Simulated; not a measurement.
Geometry relaxation, with input and output: Al₃GaAs₄ (part 1 of 2)

Al₃GaAs₄ (8 atoms in the cell), computed with DFT, PBE, plane waves, PAW, no spin polarisation.

The structure was built on a prototype by a generator; it need not be a known phase. Figures and captions count atoms from 1; the log counts them from 0 in places.

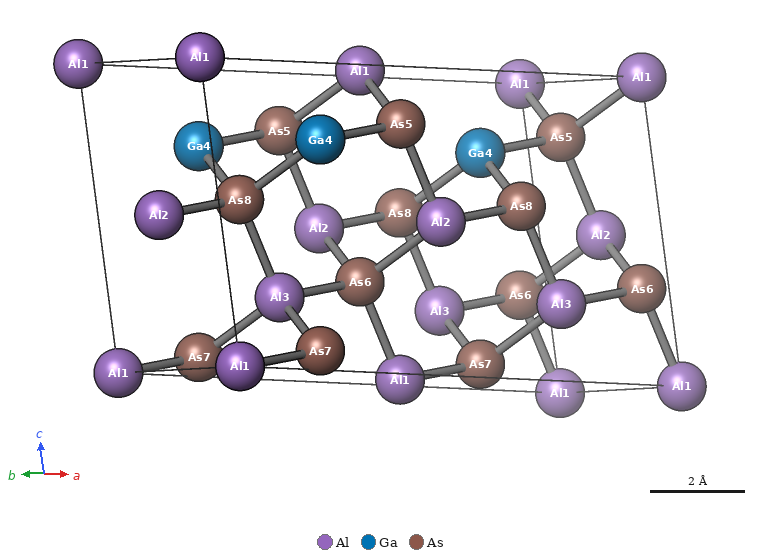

*The starting structure (ball-and-stick view of the cell 2 times as large as that of the calculation, set on its symmetry axes, seen at an oblique angle; atoms are numbered from 1 in the order of the input).*

Near neighbours in the crystal (not all of them lie inside the picture): Al has 4 As at 2.36 Å; Ga has 4 As at 2.36 Å; As has 3 Al at 2.36 Å and 1 Ga at 2.36 Å; As has 4 Al at 2.36 Å; As has 2 Al at 2.36 Å and 2 Ga at 2.36 Å.

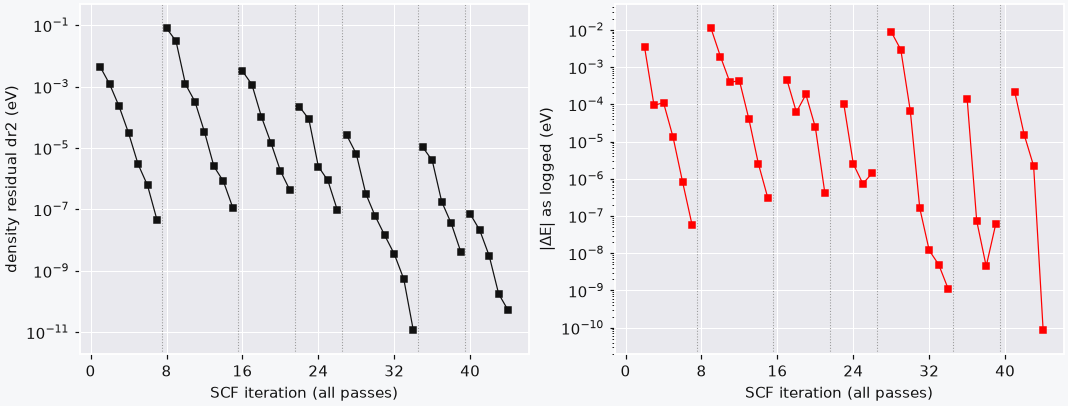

*Convergence of the self-consistent field: density residual dr2 and size of the energy change against the SCF iteration. The dotted lines part the SCF passes of the relaxation: geometry steps, rejected trials and re-solves on a re-selected basis.*

The 7 passes take 5 to 8 iterations each, 44 in all.

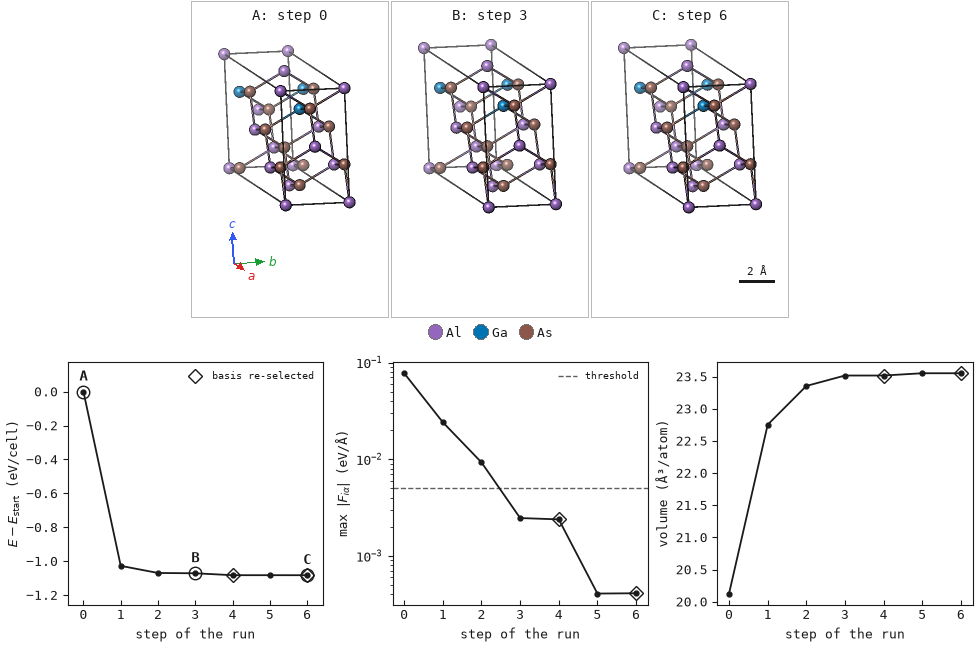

*Frames of the relaxation (ball-and-stick view of the cell 2 times as large as that of the calculation, set on its symmetry axes, seen slightly off an axis) above the curves, on which the letters mark them (the first geometry is step 0 here and step 1 in the log).*

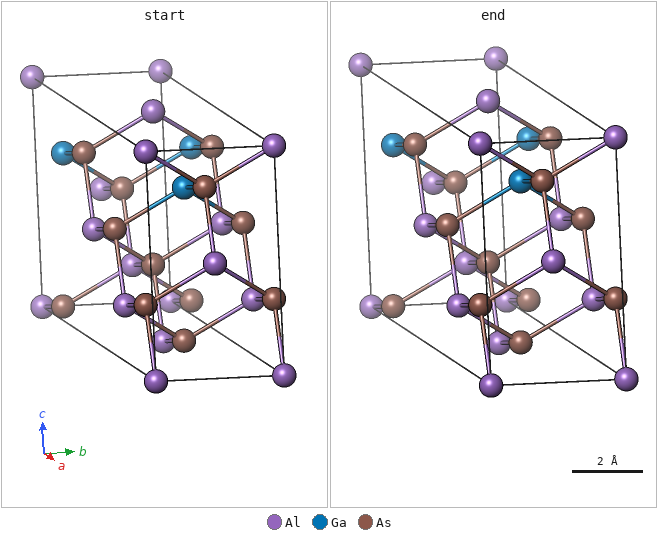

*Before (left) and after (right) the relaxation, at one scale (ball-and-stick view of the cell 2 times as large as that of the calculation, set on its symmetry axes, seen slightly off an axis).*

As8 moves most relative to the cell: 0.010 Å. Largest moves by element: As 0.010 Å, Al 0.005 Å. Ga stays in place. Cell: a 12.759 → 13.443 Å (+5.4 %), b 3.847 → 4.057 Å (+5.5 %), c 6.663 → 7.017 Å (+5.3 %). Volume +17.0 %. Among the contacts that change: Ga4–As5 2.356 → 2.490 Å, Al1–As5 2.356 → 2.480 Å. The space group stays Cm (No. 8). The energy falls by 1.083 eV per cell of the calculation in 4 geometry steps. Largest force component: 0.077 eV/Å at the start, 0.00041 eV/Å at the end. Pressure: 14.54 GPa at the start and 0.00 GPa at the end. 1 further SCF at an unchanged geometry re-selected the plane-wave basis for the new cell. The energy change given includes the shifts at the re-selections in mid-walk, which come without any move. A last SCF at the same geometry on a re-selected plane-wave basis shifts the energy by −0.1 meV per cell of the calculation. (Atoms are counted from 1 in the order of the input.)

The input and output of the run follow.

**Input**
```yaml
crystal:
  lattice:
    - [6.3792657566, -1.9234209957, 0.0]
    - [6.3792657566, 1.9234209957, 0.0]
    - [-1.1598665012, 0.0, 6.5611957462]
  atoms:
    - { symbol: Al, position: [0.0, 0.0, 0.0] }
    - { symbol: Al, position: [0.5, 0.5, 0.5] }
    - { symbol: Al, position: [0.25, 0.25, 0.75] }
    - { symbol: Ga, position: [0.75, 0.75, 0.25] }
    - { symbol: As, position: [0.5625, 0.5625, 0.1875] }
    - { symbol: As, position: [0.0625, 0.0625, 0.6875] }
    - { symbol: As, position: [0.8125, 0.8125, 0.9375] }
    - { symbol: As, position: [0.3125, 0.3125, 0.4375] }
kpoints:
  mp_grid: { grid: [6, 6, 4] }
hamiltonian:
  xc: pbe
scf:
  occupations: { method: fermi_dirac, width: 0.02 }
relax:
  f_tol: 0.005
  cell: {}
```

Launch command:
```bash
dft run input.yaml --threads 4 --pin off --max-ram 6451MiB --backend cpu --events-out ev --progress --plain --runs-dir out
```

**Log**
```
Engine: dft, x86_64-unknown-linux-gnu
Pseudopotentials: kind: paw
Pseudopotential: Al, paw, valence charge 3, recommended cutoff 420 eV (normal), Al.paw
Pseudopotential: Ga, paw, valence charge 13, recommended cutoff 420 eV (normal), Ga.paw
Pseudopotential: As, paw, valence charge 15, recommended cutoff 420 eV (normal), As.paw
Functional definition: PBE
  parameter kappa = 0.804
  parameter beta = 0.06672455060314922
  exchange = pbe_x(kappa = kappa, mu = beta*pi^2/3)
  correlation = pbe_c(beta = beta)
Crystal: 8 atoms, lattice volume = 161.012 Å³
Basis set: ecut = 420 eV, 3089 PW (Γ), exchange–correlation on 90×90×90 points (8 copies of the dense FFT grid, shifted against one another)
Bands: 50, of which v1, the nominal top of the filled ones, is band 41 counted from 1 (40 counted from 0)
Symmetry: 2 space group operations
Space group: Cm (ITA 8), of the structure as read, at distance tolerance 5.4e-5 Å
k-points: 47 of 144 (time reversal used)
Non-local potential: Al, projectors of the file, l = 0: 2, l = 1: 2, l = 2: 1
Non-local potential: Ga, projectors of the file, l = 0: 2, l = 1: 2, l = 2: 3, l = 3: 1
Non-local potential: As, projectors of the file, l = 0: 2, l = 1: 2, l = 2: 3, l = 3: 1
PAW form: soft (Blöchl's): semilocal exchange-correlation on the pseudo side does not see the compensation charge
PAW one-centre angular grid: Al, 110 points (default); XC on 64 Gauss nodes
PAW one-centre angular grid: Ga, 590 points (default); XC on 64 Gauss nodes
PAW one-centre angular grid: As, 590 points (default); XC on 64 Gauss nodes
Initial density: superposition of atomic densities (neutral atoms: chi_scale 0, normalization atom), corrected by the library's trained network
Initial wavefunctions: pseudopotential atomic-orbital guess
Functional: x = pbe(κ = 0.804, μ = 0.2195149727645171), c = pbe(β = 0.06672455060314922)
SCF iter   1: F=—  HF=-24822.599827 eV  |F-HF|=—  |Δ(HF+E_count)|=         —  Δρ=1.22e-3  dr2=4.50e-3  ethr=1.77e-3  ⟨swp⟩=7.2  Hψ=9430  notcnv=0
preconditioner: auto → Resta (q_TF=auto, 2.438 Å⁻¹)  ε∞=3.7  [insulator: Δε(μ)=1.196 eV  Ē_g=11.437 eV  σ=0.020 eV  W_gap=1.00  n_scr=40 (ndim 8)  ℏωp=19.0 eV  f_vac=0.006  D(μ)=0.00/eV (n_scr^D=0)  ε∞_Penn≈3.7]
SCF iter   2: F=—  HF=-24822.596362 eV  |F-HF|=—  |Δ(HF+E_count)|=   3.46e-3  Δρ=7.27e-4  dr2=1.22e-3  ethr=5.49e-6  ⟨swp⟩=2.0  Hψ=3967  notcnv=0  defer=167
SCF iter   3: F=—  HF=-24822.596269 eV  |F-HF|=—  |Δ(HF+E_count)|=   9.39e-5  Δρ=3.61e-4  dr2=2.30e-4  ethr=1.49e-6  ⟨swp⟩=2.0  Hψ=3227  notcnv=0  defer=167
SCF iter   4: F=—  HF=-24822.596157 eV  |F-HF|=—  |Δ(HF+E_count)|=   1.11e-4  Δρ=1.31e-4  dr2=3.10e-5  ethr=2.80e-7  ⟨swp⟩=2.0  Hψ=3170  notcnv=0  defer=167
SCF iter   5: F=—  HF=-24822.596144 eV  |F-HF|=—  |Δ(HF+E_count)|=   1.33e-5  Δρ=3.69e-5  dr2=3.01e-6  ethr=3.78e-8  ⟨swp⟩=2.0  Hψ=4110  notcnv=0  defer=167
SCF iter   6: F=—  HF=-24822.596145 eV  |F-HF|=—  |Δ(HF+E_count)|=   8.45e-7  Δρ=1.75e-5  dr2=6.07e-7  ethr=3.67e-9  ⟨swp⟩=2.0  Hψ=4110  notcnv=0  defer=167
SCF iter   7: F=-24822.596145 eV  HF=-24822.596145 eV  |F-HF|=5.00e-8  |Δ(HF+E_count)|=   5.92e-8  Δρ=6.04e-6  dr2=4.54e-8  ethr=1.22e-10  ⟨swp⟩=3.0  Hψ=10270  notcnv=0
SCF 1 converged in 7 iterations: F = -24822.596145 eV  dr2 = 4.54e-8
  greatest PAW one-centre occupation: 0.999 electrons in one spin orbital (limit 2), on the As atom at site 7 (counted from 0), in its partial waves of l = 2
relax step   1: F+E_penalty+E_count = -24822.59614494 eV  Δ(F+E_penalty+E_count) = +0.000e0 eV  max|allowed force component| = 7.745e-2 eV/Å  Δτ_max = 0.0000 Å  P = +14.535 GPa  Ω = 161.012 Å³  (7 SCF iters, dr2 threshold 1.00e-7 eV, accepted)
Crystal: 8 atoms, lattice volume = 182.012 Å³
Basis set: ecut = 420 eV, 3559 PW (Γ), exchange–correlation on 90×90×90 points (8 copies of the dense FFT grid, shifted against one another)
Initial density: handed on by an earlier stage of this run
Initial wavefunctions: those handed on with the density
iter 1 solved again at ethr=9.86e-5 eV; its pass at ethr=3.10e-3 eV (dr2=8.08e-2 eV) is discarded
SCF iter   1: F=—  HF=-24823.631914 eV  |F-HF|=—  |Δ(HF+E_count)|=         —  Δρ=5.41e-3  dr2=8.02e-2  ethr=9.86e-5  ⟨swp⟩=2.6  Hψ=12961  notcnv=0
preconditioner: auto → Resta (q_TF=auto, 2.389 Å⁻¹)  ε∞=3.7  [insulator: Δε(μ)=1.395 eV  Ē_g=10.903 eV  σ=0.020 eV  W_gap=1.00  n_scr=40 (ndim 8)  ℏωp=17.8 eV  f_vac=0.040  D(μ)=0.00/eV (n_scr^D=0)  ε∞_Penn≈3.7]
SCF iter   2: F=—  HF=-24823.620778 eV  |F-HF|=—  |Δ(HF+E_count)|=   1.11e-2  Δρ=3.35e-3  dr2=3.06e-2  ethr=9.78e-5  ⟨swp⟩=2.3  Hψ=2791  notcnv=0
SCF iter   3: F=—  HF=-24823.622696 eV  |F-HF|=—  |Δ(HF+E_count)|=   1.92e-3  Δρ=7.02e-4  dr2=1.20e-3  ethr=3.73e-5  ⟨swp⟩=3.6  Hψ=4471  notcnv=0
SCF iter   4: F=—  HF=-24823.623086 eV  |F-HF|=—  |Δ(HF+E_count)|=   3.90e-4  Δρ=4.09e-4  dr2=3.25e-4  ethr=1.46e-6  ⟨swp⟩=2.0  Hψ=4653  notcnv=0
SCF iter   5: F=—  HF=-24823.623518 eV  |F-HF|=—  |Δ(HF+E_count)|=   4.32e-4  Δρ=1.01e-4  dr2=3.36e-5  ethr=3.96e-7  ⟨swp⟩=3.0  Hψ=4309  notcnv=0
SCF iter   6: F=—  HF=-24823.623557 eV  |F-HF|=—  |Δ(HF+E_count)|=   3.99e-5  Δρ=3.84e-5  dr2=2.51e-6  ethr=4.09e-8  ⟨swp⟩=2.0  Hψ=3337  notcnv=0
SCF iter   7: F=—  HF=-24823.623560 eV  |F-HF|=—  |Δ(HF+E_count)|=   2.52e-6  Δρ=2.47e-5  dr2=8.22e-7  ethr=9.76e-10  ⟨swp⟩=5.1  Hψ=9311  notcnv=0
SCF iter   8: F=-24823.623560 eV  HF=-24823.623560 eV  |F-HF|=1.24e-7  |Δ(HF+E_count)|=   2.99e-7  Δρ=8.36e-6  dr2=1.11e-7  ethr=9.76e-10  ⟨swp⟩=5.0  Hψ=7630  notcnv=0
SCF 2 converged in 8 iterations: F = -24823.623560 eV  dr2 = 1.11e-7
relax step   2: F+E_penalty+E_count = -24823.62355960 eV  Δ(F+E_penalty+E_count) = -1.027e0 eV  max|allowed force component| = 2.409e-2 eV/Å  Δτ_max = 0.0065 Å  P = +2.400 GPa  Ω = 182.012 Å³  energy of the carried Pulay correction = -4.737e-3 eV  (8 SCF iters, dr2 threshold 8.00e-7 eV, accepted)
Crystal: 8 atoms, lattice volume = 186.829 Å³
Basis set: ecut = 420 eV, 3683 PW (Γ), exchange–correlation on 90×90×90 points (8 copies of the dense FFT grid, shifted against one another)
iter 1 solved again at ethr=5.16e-6 eV; its pass at ethr=3.10e-3 eV (dr2=4.23e-3 eV) is discarded
SCF iter   1: F=—  HF=-24823.666110 eV  |F-HF|=—  |Δ(HF+E_count)|=         —  Δρ=1.08e-3  dr2=3.22e-3  ethr=5.16e-6  ⟨swp⟩=2.8  Hψ=11383  notcnv=0
preconditioner: auto → Resta (q_TF=auto, 2.378 Å⁻¹)  ε∞=3.7  [insulator: Δε(μ)=1.257 eV  Ē_g=10.799 eV  σ=0.020 eV  W_gap=1.00  n_scr=40 (ndim 8)  ℏωp=17.6 eV  f_vac=0.024  D(μ)=0.00/eV (n_scr^D=0)  ε∞_Penn≈3.7]
SCF iter   2: F=—  HF=-24823.665651 eV  |F-HF|=—  |Δ(HF+E_count)|=   4.59e-4  Δρ=6.56e-4  dr2=1.17e-3  ethr=3.92e-6  ⟨swp⟩=1.9  Hψ=3211  notcnv=0
SCF iter   3: F=—  HF=-24823.665713 eV  |F-HF|=—  |Δ(HF+E_count)|=   6.19e-5  Δρ=1.88e-4  dr2=1.05e-4  ethr=1.42e-6  ⟨swp⟩=2.4  Hψ=4158  notcnv=0
SCF iter   4: F=—  HF=-24823.665529 eV  |F-HF|=—  |Δ(HF+E_count)|=   1.84e-4  Δρ=8.37e-5  dr2=1.49e-5  ethr=1.28e-7  ⟨swp⟩=2.0  Hψ=4277  notcnv=0
SCF iter   5: F=—  HF=-24823.665553 eV  |F-HF|=—  |Δ(HF+E_count)|=   2.41e-5  Δρ=2.79e-5  dr2=1.82e-6  ethr=1.81e-8  ⟨swp⟩=2.0  Hψ=4277  notcnv=0
SCF iter   6: F=-24823.665554 eV  HF=-24823.665554 eV  |F-HF|=2.85e-7  |Δ(HF+E_count)|=   4.18e-7  Δρ=1.72e-5  dr2=4.25e-7  ethr=9.76e-10  ⟨swp⟩=5.1  Hψ=9309  notcnv=0
SCF 3 converged in 6 iterations: F = -24823.665554 eV  dr2 = 4.25e-7
relax step   3: F+E_penalty+E_count = -24823.66555357 eV  Δ(F+E_penalty+E_count) = -4.199e-2 eV  max|allowed force component| = 9.268e-3 eV/Å  Δτ_max = 0.0023 Å  P = +0.495 GPa  Ω = 186.829 Å³  energy of the carried Pulay correction = -5.744e-3 eV  (6 SCF iters, dr2 threshold 8.00e-7 eV, accepted)
Crystal: 8 atoms, lattice volume = 188.126 Å³
Basis set: ecut = 420 eV, 3687 PW (Γ), exchange–correlation on 90×90×90 points (8 copies of the dense FFT grid, shifted against one another)
iter 1 solved again at ethr=3.42e-7 eV; its pass at ethr=3.10e-3 eV (dr2=2.81e-4 eV) is discarded
SCF iter   1: F=—  HF=-24823.667498 eV  |F-HF|=—  |Δ(HF+E_count)|=         —  Δρ=2.86e-4  dr2=2.25e-4  ethr=3.42e-7  ⟨swp⟩=3.9  Hψ=12830  notcnv=0
preconditioner: auto → Resta (q_TF=auto, 2.376 Å⁻¹)  ε∞=3.7  [insulator: Δε(μ)=1.214 eV  Ē_g=10.775 eV  σ=0.020 eV  W_gap=1.00  n_scr=44 (ndim 8)  ℏωp=17.5 eV  f_vac=0.021  D(μ)=0.00/eV (n_scr^D=0)  ε∞_Penn≈3.7]
SCF iter   2: F=—  HF=-24823.667397 eV  |F-HF|=—  |Δ(HF+E_count)|=   1.01e-4  Δρ=1.75e-4  dr2=8.74e-5  ethr=2.75e-7  ⟨swp⟩=1.0  Hψ=2350  notcnv=0
SCF iter   3: F=—  HF=-24823.667400 eV  |F-HF|=—  |Δ(HF+E_count)|=   2.51e-6  Δρ=3.38e-5  dr2=2.50e-6  ethr=1.07e-7  ⟨swp⟩=3.0  Hψ=4022  notcnv=0
SCF iter   4: F=—  HF=-24823.667400 eV  |F-HF|=—  |Δ(HF+E_count)|=   7.41e-7  Δρ=2.14e-5  dr2=8.81e-7  ethr=7.95e-10  ⟨swp⟩=5.0  Hψ=10218  notcnv=0
SCF iter   5: F=-24823.667402 eV  HF=-24823.667402 eV  |F-HF|=4.19e-8  |Δ(HF+E_count)|=   1.42e-6  Δρ=5.37e-6  dr2=9.57e-8  ethr=7.95e-10  ⟨swp⟩=5.0  Hψ=8628  notcnv=0
SCF 4 converged in 5 iterations: F = -24823.667402 eV  dr2 = 9.57e-8
```

The PBE relaxation behind this (8 atoms in its input) took 2.4 min on 4 threads of Intel Xeon at 2.5 GHz (Skylake/Cascade Lake), with a peak memory of 0.76 GiB. The host was shared, and the program was a development build.
